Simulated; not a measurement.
# The potential across 1T-MnSTe bilayer

1T-MnSTe bilayer between vacuum on both sides (PBE+U-D3(BJ), 18 × 18 k-points in the plane). The curve is the electrostatic potential energy of an electron, averaged over planes parallel to the surface; zero is the Fermi level.

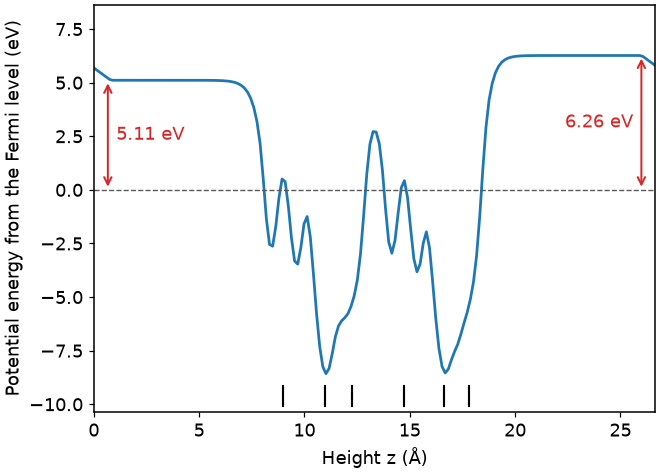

Away from the layers the potential is flat, and its height above the Fermi level is the work function: 6.26 eV on the upper face and 5.11 eV on the lower one. The difference of 1.15 eV is the step that the slab's dipole makes between its two sides. The kink at the cell's edge is the counter-step of the dipole correction. The ticks at the foot mark the six atomic layers, 8.8 Å from the first to the last. Near the atoms the curve depends on how their cores are smoothed; only its flat parts count here. Whether such a sheet can be made isn't tested here.

Values given without a source come from calculations.

Cost of the run (SCF, bands and DOS, PBE+U-D3(BJ), spin-polarised, MnTeS, 6 atoms, k-mesh 18×18×1, cutoff 420 eV): 1.9 min of wall time on 4 threads of Arm Neoverse V1, shared host.
